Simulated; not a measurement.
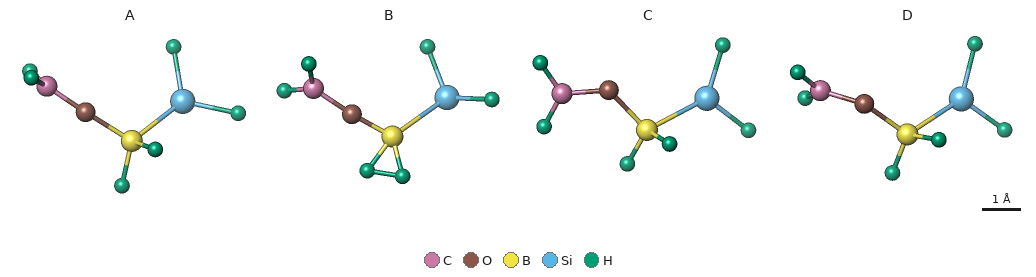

4 geometries from one relaxation of CH$_{6}$BOSi (charge +1), in shuffled order. A ball-and-stick model, seen from a free direction.

The run was meant to prepare an end point of a later path (hydrogen shift) calculation, from a guessed geometry; whether the relaxed structure still is that end point isn't judged here.

These are results of RKS r2SCAN-D4/6-31G, not measurements. Set-up: no spin polarisation; force threshold 0.02 eV/Å; at most 50 steps.

Q: Put them in the order of the run, from the start to the converged end.

A: B, A, D, C. They are steps 0, 6, 12, 29, at +5.334 eV, +0.709 eV, +0.200 eV relative to the last. The largest move after the best rigid fit is that of an H atom, 1.33 Å. Largest moves by element: H 1.33 Å, O 0.70 Å, C 0.33 Å, Si 0.29 Å, B 0.22 Å. Among the contacts that change: H–H 0.963 → 2.012 Å, B–O 1.254 → 1.559 Å, B–Si 2.103 → 1.970 Å, B–H 1.161 → 1.233 Å. Among the angles between lasting bonds that change: H–B–H 48.8° → 111.8°, C–O–B 174.2° → 126.2°, Si–B–H 155.7° → 120.1°. After 26 accepted moves (29 points after the start) the energy has fallen by 5.334 eV. The largest force component goes from 6.3 to 0.02 eV/Å. The line search rejected the trial steps at points 17, 20, 22 of the run, counted from 0.

Run time: the r2SCAN-D4/6-31G relaxation behind this (10 atoms in its input) took 2 min of wall time on one thread of Arm Neoverse V2, with a peak memory of 0.17 GiB. Launch command: `dft run input.yaml --threads 1 --pin off --max-ram 2048MiB --backend cpu --events-out ev --progress --plain --runs-dir out`. The host was shared, and the program was a development build.
